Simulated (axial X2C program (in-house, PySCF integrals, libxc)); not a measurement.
Run report: RaAl⁻, relativistic diatomic calculation

RaAl⁻, single determinant with Ω = 1. Computed at this level: PBE0, two-component X2C with atomic mean-field Coulomb and Gaunt terms, Ra dyall-av3z, Al dyall-av3z (cores contracted) (axial X2C program (in-house, PySCF integrals, libxc)).

**Results in brief**

| quantity | value |
| --- | --- |
| outcome | converged; a filled level lies above zero |
| bond length rₑ | 3.315 Å |
| ωₑ | 157.4 cm⁻¹ |
| energy at the minimum | −25242.06506 hartree |
| depth below the fragments | 1.14 eV |
| hardware | 1 thread of Arm Neoverse N1, 54 GiB of memory available, shared host |
| wall time | 26 s |
| peak memory | 0.56 GiB |

**Notes**

The highest filled level (PBE0, up to 0.09 eV) lies above zero. That is common for anions, where the functional's self-interaction leaves the outer electrons unbound; only the finite basis holds them, so such levels depend on it. To bear in mind: 6 of the 10 points asked for were kept.

**Input file**
```
{"zs": [88, 13], "q": -1, "bas": ["dyall-av3z", "dyall-av3z"], "levels": ["PBE0", "HF", "B3LYP", "LDA"], "cc": false, "r0": 3.27, "npts": 10, "nst": 2, "ntry": 6}
```

The line is the task of a batch: nuclear charges, charge, bases, the levels to run, a first guess of the distance and further settings. This report covers PBE0 with spin-orbit coupling. The log is that of the reference distance 3.325 Å.

The run was one of a batch that the task file lists, launched with:
```bash
python <driver script> task.json out
```

**The program's output**
```
two-component X2C + atomic mean field  PBE0
basis functions 251  fitting functions 1343  grid points 5086
iter        total energy     max residual
   1     -25240.860594509     7.23e+00
   2     -25242.045153123     1.18e-02
   3     -25242.022613255     2.07e-02
   4     -25242.064561215     1.90e-03
   5     -25242.064953813     1.06e-03
   6     -25242.065038684     3.80e-04
   7     -25242.065050012     2.43e-04
   8     -25242.065054692     6.93e-05
   9     -25242.065055509     2.57e-05
  10     -25242.065055775     1.47e-05
  11     -25242.065055836     8.36e-06
  12     -25242.065055857     4.52e-06
  13     -25242.065055864     1.77e-06
  14     -25242.065055866     7.52e-07
converged
one-electron -34698.09821635  Coulomb 9766.54003362  exact exchange -114.82263325  xc functional -351.70402120  nuclear repulsion 182.06879076  atomic mean-field constant -26.04900945
```

**The points of the curve**

```csv
R (Å),E (hartree),"dipole (D; origin at the first atom, positive when the second is positive)",highest filled (eV),lowest empty (eV)
3.126,−25242.063306,−6.55,−0.10,1.26
3.225,−25242.064701,−7.18,−0.05,1.26
3.325,−25242.065056,−7.77,−0.01,1.26
3.441,−25242.064488,−8.40,0.03,1.26
3.558,−25242.063185,−9.00,0.06,1.26
3.707,−25242.060818,−9.74,0.09,1.26
```

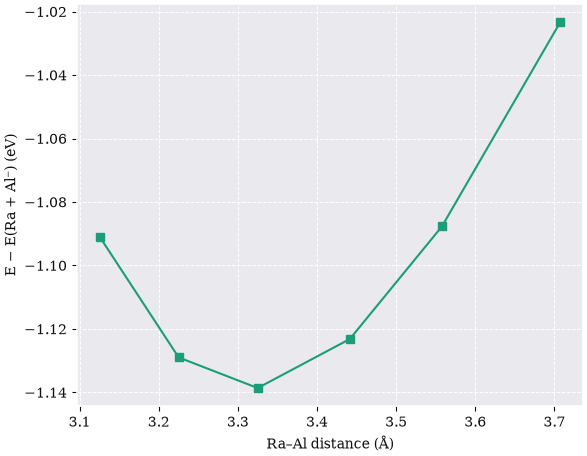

Fig. 1: Energy at 6 bond lengths, for one set of occupations held fixed; the line joins the points. A polynomial of degree 4 through 6 points gives rₑ = 3.315 Å, ωₑ = 157.4 cm⁻¹, ωₑxₑ = 0.72 cm⁻¹ and Bₑ = 0.06364 cm⁻¹. The minimum lies 1.14 eV below Ra + Al⁻, each computed as one determinant at the same level.

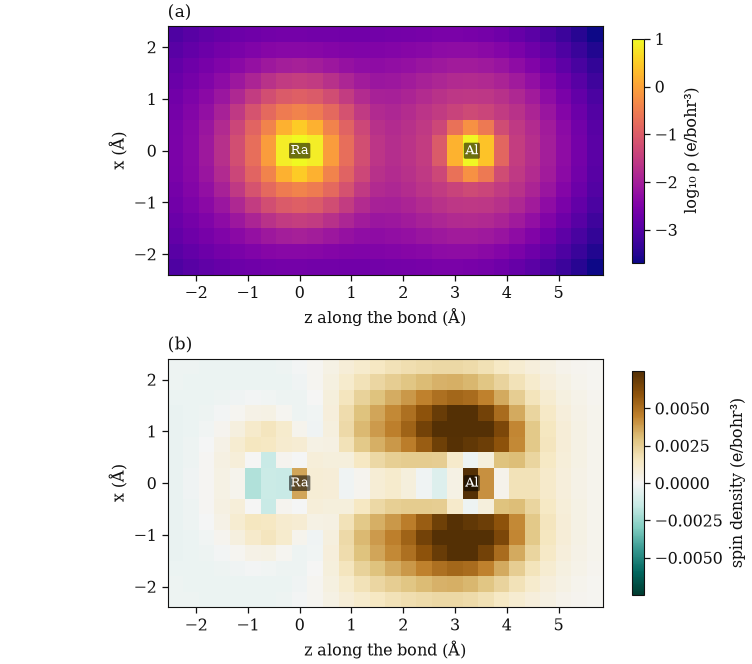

Fig. 2: (a) electron density on a logarithmic scale; (b) spin density, in a plane that holds the axis, at 3.33 Å, on points 0.3 Å apart (one half computed, the other mirrored); the structure near the nuclei is finer than these points.

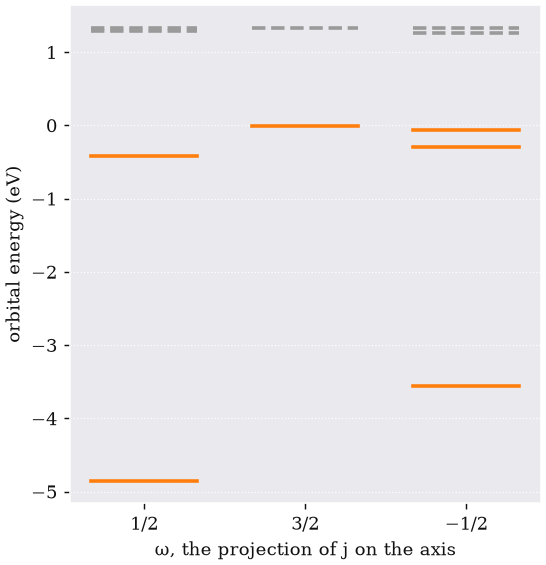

Fig. 3: Orbital energies near the frontier at 3.33 Å, filled (solid) and empty (dashed). The highest filled spinor (3/2; 64 % Al p, 23 % Ra d) lies at −0.01 eV, the lowest empty one (−1/2; 88 % Ra p, 9 % Ra s) at 1.26 eV.
